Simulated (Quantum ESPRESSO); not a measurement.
# Dipole at the next field: 2H-YI2, 1 layer

**Set-up.** Quantum ESPRESSO 7.5, PBE, GBRV ultrasoft; sawtooth field along the normal with dipole correction, ions clamped, threshold 1e-9 Ry; cell area 14.736 Å².

| field (V/Å) | dipole (e Å a cell) |
| --- | --- |
| 0 | 0.00002 |
| 0.1 | 0.04818 |
| 0.2 | 0.09619 |

To predict: What is the dipole at 0.3 V/Å, and what electrostatic thickness 4πα/A follows from the rows?

**Worked estimate.** The slope is (0.09619 − (0.00002))/0.2 = 0.4808 e Å²/V, so 4πα/A = 180.95 × 0.4808/14.736 = 5.90 Å. Linear response gives p = 0.00002 + 0.4808 × (0.3) = 0.14427 e Å; a parabola through the three rows gives 0.14405.

**The withheld run.** p = 0.14436 e Å. The line misses by 0.1 % of the induced dipole and the parabola by 0.2 %. The response is linear over this range.

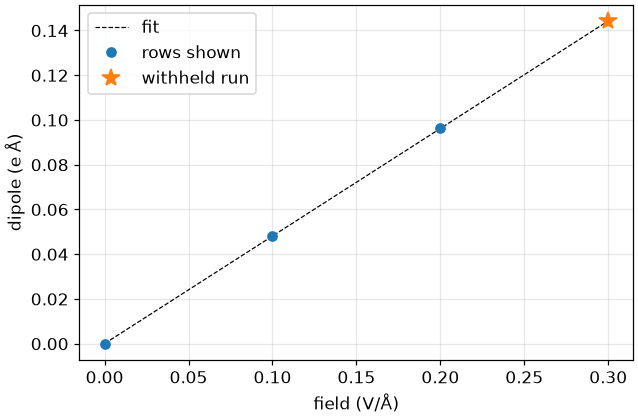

The rows shown, the fit and the withheld run.

**Limits.** Electrons alone respond; local and semilocal functionals tend to overscreen.

Measured cost of this study's runs, whether or not they are used above (Quantum ESPRESSO's pw.x, SCF, PBE, YI2, 3 atoms, k-mesh 6×6×1, cutoff 40 Ry): 4 runs, 16 to 21 s each, on 4 MPI ranks of Intel Xeon Platinum 8375C at 2.90GHz (Ice Lake), shared host.
